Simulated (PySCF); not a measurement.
# C₂H₆IOS−, an ion with solvent molecules: NMR shifts, part 2 of 2

PySCF 2.14.0. Atoms count from 0, parts from 1.

### 5 Nuclear shieldings: 700 fs

Job settings and geometry (Å):

```
{"job": {"kind": "nmr", "xc": "PBE0", "basis": {"default": "pcSseg-1", "I": "def2-SVP"}, "pop": false}, "charge": -1, "multiplicity": 1, "parts": [{"atoms": "0-0", "charge": -1, "multiplicity": 1}, {"atoms": "1-10", "charge": 0, "multiplicity": 1}]}
I      0.570557     2.524933    -0.665032
C     -2.125028    -0.006138     0.672068
S     -0.535333    -0.558303     1.423031
C      0.199605    -1.265359    -0.165084
O     -0.885944    -1.775106     2.148554
H     -2.821232     0.227825     1.471884
H     -1.781920     0.863616     0.039598
H     -2.449502    -0.922741     0.174048
H      1.119554    -1.736084     0.011671
H     -0.518506    -1.824735    -0.639393
H      0.505979    -0.379462    -0.776921
```

Method: GIAO PBE0/pcSseg-1 I:def2-SVP NMR shielding, scalar relativity only through core potentials, gas phase.

Standard output:

```text
coarse grid: 44720 points
cycle   1  E = -849.0027355134  dE = -2.925e+01  |g| = 2.955e+00  |ddm| = 8.694e+00
cycle   2  E = -843.0479735765  dE =  5.955e+00  |g| = 3.220e+00  |ddm| = 1.891e+01
cycle   3  E = -844.8044436908  dE = -1.756e+00  |g| = 3.538e+00  |ddm| = 2.614e+01
cycle   4  E = -850.2596344612  dE = -5.455e+00  |g| = 1.077e+00  |ddm| = 1.804e+01
cycle   5  E = -850.4050985789  dE = -1.455e-01  |g| = 9.414e-01  |ddm| = 1.911e+00
cycle   6  E = -850.6176481770  dE = -2.125e-01  |g| = 1.587e-01  |ddm| = 1.503e+00
cycle   7  E = -850.6288954419  dE = -1.125e-02  |g| = 7.129e-02  |ddm| = 6.557e-01
cycle   8  E = -850.6303921257  dE = -1.497e-03  |g| = 2.017e-02  |ddm| = 1.084e-01
cycle   9  E = -850.6304791405  dE = -8.701e-05  |g| = 6.767e-03  |ddm| = 2.884e-02
cycle  10  E = -850.6304904397  dE = -1.130e-05  |g| = 1.370e-03  |ddm| = 1.029e-02
cycle  11  E = -850.6304910034  dE = -5.638e-07  |g| = 4.043e-04  |ddm| = 2.635e-03
final grid: 91648 points
cycle  12  E = -850.6304807249  dE = -2.399e-09  |g| = 4.803e-04  |ddm| = 1.261e-03
cycle  13  E = -850.6304806775  dE =  4.733e-08  |g| = 6.465e-04  |ddm| = 1.089e-03
cycle  14  E = -850.6304807841  dE = -1.066e-07  |g| = 5.642e-05  |ddm| = 6.276e-04
cycle  15  E = -850.6304807848  dE = -6.719e-10  |g| = 1.872e-05  |ddm| = 7.166e-05
converged SCF energy = -850.6304807848

GIAO shielding tensors (ppm)
atom      isotropic    diamagn.    paramagn.     s11        s22        s33       span
  0 I          nan         nan         nan        nan        nan        nan        nan
  1 C      130.958     256.056    -125.099    101.023    118.511    173.340     72.317
  2 S      148.677    1051.524    -902.846     -7.842     50.520    403.353    411.195
  3 C      133.312     255.661    -122.349     90.582    122.224    187.130     96.548
  4 O      275.058     395.754    -120.696     52.816    302.902    469.456    416.640
  5 H       29.487      30.255      -0.768     26.683     28.348     33.431      6.749
  6 H       25.478      28.367      -2.889     17.779     23.457     35.196     17.417
  7 H       29.724      31.687      -1.963     26.822     29.797     32.554      5.731
  8 H       30.146      32.711      -2.564     27.230     28.986     34.222      6.992
  9 H       31.530      34.412      -2.882     29.263     30.129     35.199      5.936
 10 H       26.376      29.938      -3.562     18.517     23.984     36.628     18.111
```

It took 8.2 s on 1 thread of Intel Xeon 6975P-C, shared host; peak memory 0.69 GiB.

In short: δ C1 56.0, C3 53.6, S2 355, O4 61.0, H6 6.24, H10 5.34 ppm.

### 6 Nuclear shieldings: 850 fs

Job settings and geometry (Å):

```
{"job": {"kind": "nmr", "xc": "PBE0", "basis": {"default": "pcSseg-1", "I": "def2-SVP"}, "pop": false}, "charge": -1, "multiplicity": 1, "parts": [{"atoms": "0-0", "charge": -1, "multiplicity": 1}, {"atoms": "1-10", "charge": 0, "multiplicity": 1}]}
I      0.413520     2.402963    -0.627548
C     -2.168229     0.242456     0.966558
S     -0.692024    -0.604891     1.737486
C      0.088177    -1.071686     0.182364
O     -1.228205    -1.836281     2.281184
H     -2.868273     0.365769     1.756447
H     -1.785115     1.196494     0.642102
H     -2.700243    -0.342294     0.205004
H      1.106646    -1.167306     0.494119
H     -0.306046    -2.070295    -0.111231
H     -0.089319    -0.498524    -0.676358
```

Method: GIAO PBE0/pcSseg-1 I:def2-SVP NMR shielding, scalar relativity only through core potentials, gas phase.

Standard output:

```text
coarse grid: 44720 points
cycle   1  E = -849.0082876257  dE = -2.917e+01  |g| = 2.957e+00  |ddm| = 8.698e+00
cycle   2  E = -843.3441249927  dE =  5.664e+00  |g| = 3.182e+00  |ddm| = 1.913e+01
cycle   3  E = -843.9035905327  dE = -5.595e-01  |g| = 3.725e+00  |ddm| = 2.663e+01
cycle   4  E = -850.2701888645  dE = -6.367e+00  |g| = 1.061e+00  |ddm| = 1.865e+01
cycle   5  E = -850.4024198523  dE = -1.322e-01  |g| = 9.656e-01  |ddm| = 1.848e+00
cycle   6  E = -850.6174909935  dE = -2.151e-01  |g| = 1.396e-01  |ddm| = 1.409e+00
cycle   7  E = -850.6275502419  dE = -1.006e-02  |g| = 4.713e-02  |ddm| = 6.092e-01
cycle   8  E = -850.6281727991  dE = -6.226e-04  |g| = 1.494e-02  |ddm| = 8.277e-02
cycle   9  E = -850.6282263005  dE = -5.350e-05  |g| = 5.615e-03  |ddm| = 2.250e-02
cycle  10  E = -850.6282340874  dE = -7.787e-06  |g| = 1.271e-03  |ddm| = 6.445e-03
final grid: 91648 points
cycle  11  E = -850.6282903768  dE =  7.329e-08  |g| = 1.501e-03  |ddm| = 3.817e-03
cycle  12  E = -850.6282899130  dE =  4.639e-07  |g| = 2.061e-03  |ddm| = 3.904e-03
cycle  13  E = -850.6282909503  dE = -1.037e-06  |g| = 3.147e-04  |ddm| = 2.194e-03
cycle  14  E = -850.6282909687  dE = -1.837e-08  |g| = 5.900e-05  |ddm| = 3.045e-04
cycle  15  E = -850.6282909695  dE = -7.983e-10  |g| = 4.169e-06  |ddm| = 7.065e-05
converged SCF energy = -850.6282909695

GIAO shielding tensors (ppm)
atom      isotropic    diamagn.    paramagn.     s11        s22        s33       span
  0 I          nan         nan         nan        nan        nan        nan        nan
  1 C      134.198     250.817    -116.619     97.570    123.160    181.864     84.294
  2 S      204.646    1051.284    -846.638      7.321    103.915    502.703    495.382
  3 C      136.516     251.552    -115.036     79.509    149.985    180.056    100.547
  4 O      282.714     394.896    -112.181     68.705    309.231    470.207    401.501
  5 H       30.616      30.108       0.508     28.501     28.802     34.545      6.044
  6 H       26.343      29.214      -2.871     17.610     23.517     37.902     20.292
  7 H       29.486      30.637      -1.150     26.667     28.830     32.962      6.295
  8 H       28.869      31.335      -2.466     25.898     28.186     32.523      6.625
  9 H       29.989      30.490      -0.502     27.131     28.146     34.689      7.558
 10 H       27.220      31.657      -4.437     19.186     26.147     36.329     17.143
```

It took 8.4 s on 1 thread of Intel Xeon 6975P-C, shared host; peak memory 0.7 GiB.

In short: δ C1 52.7, C3 50.4, S2 299, O4 53.4, H6 5.37, H10 4.50 ppm.

### 7 Nuclear shieldings: 1000 fs

Job settings and geometry (Å):

```
{"job": {"kind": "nmr", "xc": "PBE0", "basis": {"default": "pcSseg-1", "I": "def2-SVP"}, "pop": false}, "charge": -1, "multiplicity": 1, "parts": [{"atoms": "0-0", "charge": -1, "multiplicity": 1}, {"atoms": "1-10", "charge": 0, "multiplicity": 1}]}
I      0.438154     2.691727    -0.649286
C     -2.022206     0.289140     1.214765
S     -0.744702    -0.849986     1.806770
C      0.301986    -0.897743     0.244263
O     -1.140632    -2.267702     1.866727
H     -2.492145     0.638377     2.245939
H     -1.499315     1.170723     0.784433
H     -2.693566    -0.176003     0.458687
H      1.140616    -1.542851     0.470509
H     -0.394347    -1.371293    -0.498447
H      0.822009     0.048743    -0.089675
```

Level: GIAO PBE0/pcSseg-1 I:def2-SVP NMR shielding, scalar relativity only through core potentials, gas phase.

Standard output:

```text
coarse grid: 44720 points
cycle   1  E = -848.9737527117  dE = -2.933e+01  |g| = 2.970e+00  |ddm| = 8.745e+00
cycle   2  E = -842.5062286856  dE =  6.468e+00  |g| = 3.422e+00  |ddm| = 1.731e+01
cycle   3  E = -844.6038693126  dE = -2.098e+00  |g| = 3.455e+00  |ddm| = 2.548e+01
cycle   4  E = -850.2996592728  dE = -5.696e+00  |g| = 1.026e+00  |ddm| = 1.901e+01
cycle   5  E = -850.3823001543  dE = -8.264e-02  |g| = 1.016e+00  |ddm| = 1.984e+00
cycle   6  E = -850.6199121995  dE = -2.376e-01  |g| = 1.400e-01  |ddm| = 1.597e+00
cycle   7  E = -850.6284443204  dE = -8.532e-03  |g| = 6.816e-02  |ddm| = 5.695e-01
cycle   8  E = -850.6297069432  dE = -1.263e-03  |g| = 2.104e-02  |ddm| = 9.656e-02
cycle   9  E = -850.6298092963  dE = -1.024e-04  |g| = 6.755e-03  |ddm| = 2.444e-02
cycle  10  E = -850.6298214485  dE = -1.215e-05  |g| = 1.173e-03  |ddm| = 8.713e-03
cycle  11  E = -850.6298218138  dE = -3.654e-07  |g| = 4.039e-04  |ddm| = 2.067e-03
final grid: 91648 points
cycle  12  E = -850.6299170914  dE = -1.535e-07  |g| = 5.553e-04  |ddm| = 2.401e-03
cycle  13  E = -850.6299170103  dE =  8.111e-08  |g| = 8.054e-04  |ddm| = 1.309e-03
cycle  14  E = -850.6299171667  dE = -1.564e-07  |g| = 1.404e-04  |ddm| = 8.426e-04
cycle  15  E = -850.6299171705  dE = -3.758e-09  |g| = 1.511e-05  |ddm| = 1.325e-04
cycle  16  E = -850.6299171705  dE = -4.411e-11  |g| = 5.129e-06  |ddm| = 2.553e-05
converged SCF energy = -850.6299171705

GIAO shielding tensors (ppm)
atom      isotropic    diamagn.    paramagn.     s11        s22        s33       span
  0 I          nan         nan         nan        nan        nan        nan        nan
  1 C      134.008     255.081    -121.074    106.705    126.527    168.792     62.086
  2 S      194.112    1052.711    -858.599     30.470     94.619    457.247    426.777
  3 C      125.230     252.182    -126.952     76.216    126.028    173.445     97.229
  4 O      267.565     396.921    -129.357     62.252    277.029    463.413    401.161
  5 H       27.253      26.355       0.897     24.274     25.644     31.841      7.567
  6 H       25.352      28.726      -3.374     16.892     21.257     37.907     21.015
  7 H       28.874      29.604      -0.730     26.193     27.698     32.730      6.537
  8 H       29.642      31.596      -1.954     26.822     29.079     33.026      6.204
  9 H       29.023      31.379      -2.355     26.540     28.616     31.914      5.374
 10 H       24.311      27.891      -3.580     14.156     20.273     38.505     24.349
```

It took 8.4 s on 1 thread of Intel Xeon 6975P-C, shared host; peak memory 0.69 GiB.

In short: δ C3 61.7, C1 52.9, S2 310, O4 68.5, H10 7.41, H6 6.37 ppm.

### 8 Run by run: NMR shifts

Shifts (ppm) of some atoms, chosen among heavy atoms and hydrogens apart, with basis size and wall time:

```tsv
frame	C3	C1	H6	H8	H10	S2	O4	functions	time
250 fs	53.4	44.5	4.45	3.90	3.46	337	87.3	131	13 s
400 fs	65.7	59.5	9.11	5.08	3.63	300	92.3	131	8.4 s
550 fs	44.6	49.3	6.21	0.93	6.01	324	47.0	131	8.5 s
700 fs	53.6	56.0	6.24	1.57	5.34	355	61.0	131	8.2 s
850 fs	50.4	52.7	5.37	2.85	4.50	299	53.4	131	8.4 s
1000 fs	61.7	52.9	6.37	2.07	7.41	310	68.5	131	8.4 s
```

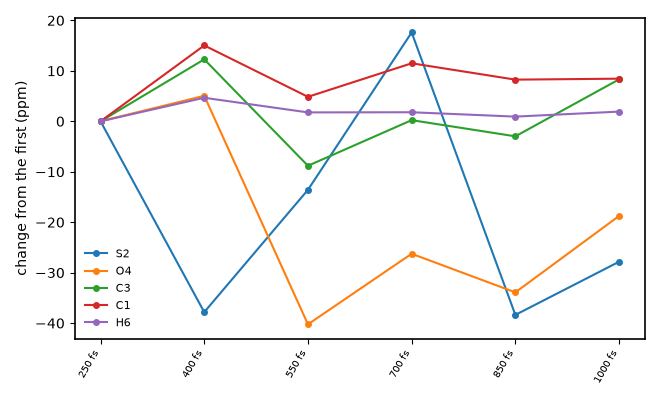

How five of the tabulated atoms move from run to run.

### 9 Outcome

What follows sums up all 2 parts.

| quantity | value |
| --- | --- |
| ¹³C shifts against TMS (PBE0/def2-SVP+pcSseg-1, 250 fs) | 53.4, 44.5 ppm |
| ¹H shifts against TMS (PBE0/def2-SVP+pcSseg-1, 250 fs) | 4.45, 3.90, 3.46, 2.02, 1.57, 0.63 ppm |
| ³³S shifts against CS2 (PBE0/def2-SVP+pcSseg-1, 250 fs) | 337 ppm |
| ¹⁷O shifts against H2O (PBE0/def2-SVP+pcSseg-1, 250 fs) | 87.3 ppm |
| range of the shift of S2 | 299 to 355 ppm |

Shifts at one fixed geometry are not the observed spectrum, which averages over the motion. In the first frame run (250 fs): The largest span, 426 ppm, is at S2, where the paramagnetic term is -885 ppm. Across the 6 runs the shift of S2 moves most, between 299 (850 fs) and 355 ppm (700 fs). Spin-orbit coupling is left out, which matters for shieldings and couplings at and beside the heavy atoms.
